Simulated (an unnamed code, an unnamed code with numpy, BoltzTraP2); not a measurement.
## BeH2 (invented, CdI2 type): Seebeck coefficient, 900 K against p-type doping, fitted and tested on a withheld row

System: BeH2 (invented, CdI2 type), 1 Be and 2 H in the cell, space group P-3m1. Cell as run: a = 2.310, b = 2.310, c = 4.102 Å, angles 90.0, 90.0, 120.0°, 3 atoms. From the study “Band extrema and thermoelectric coefficients of BeH2 (invented, CdI2 type)”.

Method: DFT PBEsol, scalar-relativistic, plane waves, PAW (unnamed code). Settings shared by all rows: cutoff 420 eV. Semilocal functionals usually give gaps that are too small, and light masses that are too light along with them. The structure was built on a prototype and is not known to exist; its stability against other structures was not tested.

Boltzmann transport in rigid bands with a constant relaxation time, without phonon drag. Mean of the diagonal.

The table, with one value held back:

| p-type doping (cm⁻³) | Seebeck coefficient, 900 K (μV/K) |
| --- | --- |
| 1.000e17 | 1042.2 |
| 1.000e18 | 843.8 |
| 3.000e18 | ? |
| 1.000e19 | 645.4 |
| 3.000e19 | 550.9 |
| 1.000e20 | 447.5 |
| 3.000e20 | 353.9 |
| 1.000e21 | 253.7 |

Q: Choose a law, fit it, and give the withheld Seebeck coefficient, 900 K (p-type doping = 3.000e18 cm⁻³).

**Law.** For a non-degenerate semiconductor the Seebeck coefficient moves by (k/e) ln 10 = 198 μV/K for each decade of carriers, a straight line in log10 n. Only rows with |S| over 200 μV/K (a picked bound, near the onset of degeneracy) and past any maximum of |S| are used. In symbols, S = c0 + c1 log10 n, with Seebeck coefficient, 900 K in μV/K.

**Fit.** Least squares on 7 rows: the means are 19.2791 for log10 n and 591.057 for the value; the sums about the means are Sxx = 11.8636 and Sxy = -2342.74. So c1 = Sxy/Sxx = -197.472 and c0 = 591.057 − c1 × 19.2791 = 4398.16.

| p-type doping (cm⁻³) | log10 n | computed | fit | computed − fit |
| --- | --- | --- | --- | --- |
| 1.000e17 | 17 | 1042.2 | 1041.14 | 1.06 |
| 1.000e18 | 18 | 843.8 | 843.66 | 0.14 |
| 1.000e19 | 19 | 645.4 | 646.19 | -0.79 |
| 3.000e19 | 19.477 | 550.9 | 552.00 | -1.10 |
| 1.000e20 | 20 | 447.5 | 448.72 | -1.22 |
| 3.000e20 | 20.477 | 353.9 | 354.53 | -0.63 |
| 1.000e21 | 21 | 253.7 | 251.25 | 2.45 |

The slope is -197 μV/K a decade, 100 % of the non-degenerate 198.

**Prediction.** At p-type doping = 3.000e18 cm⁻³, log10 n = 18.477, so the law predicts 749.47 μV/K. The computed value is 749.1 μV/K, 0.37 below the prediction (under 0.1 % of it). The row lies between fitted rows, so this is an interpolation. The miss is smaller than the rms residual of the fit, 1.25.

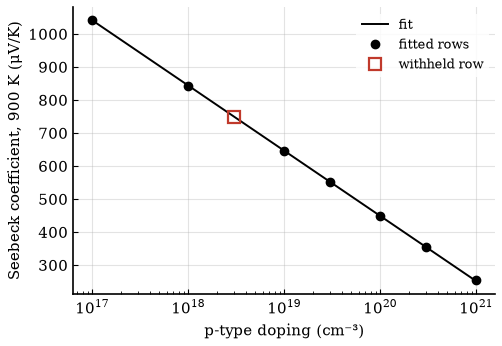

The rows, the fitted law and the withheld row.

Measured cost of this study's runs, whether or not they are used above (unnamed code, PBEsol, BeH2, 3 atoms, cutoff 420 eV), all on 2 threads of Arm Neoverse V2, shared host:

| run | k-mesh | dense mesh | runs | wall time |
| --- | --- | --- | --- | --- |
| SCF | 9×9×4 | – | 1 | 0.36 s |
| cell relaxation | 9×9×4 | – | 1 | 2.1 s |
| cell relaxation | 12×12×6 | – | 3 | 1 to 6.8 s each |
| SCF, dense-mesh levels and bands, from a saved state | 12×12×6 | 18×18×10 | 1 | 1.5 s |
| SCF and states at listed k-points, from a saved state | 12×12×6 | – | 3 | 0.72 to 1.1 s each |

[Hosts, paths, dates, database ids (printed as entryN), source tags and the programs' standing remarks are cut or masked in the printed files.]
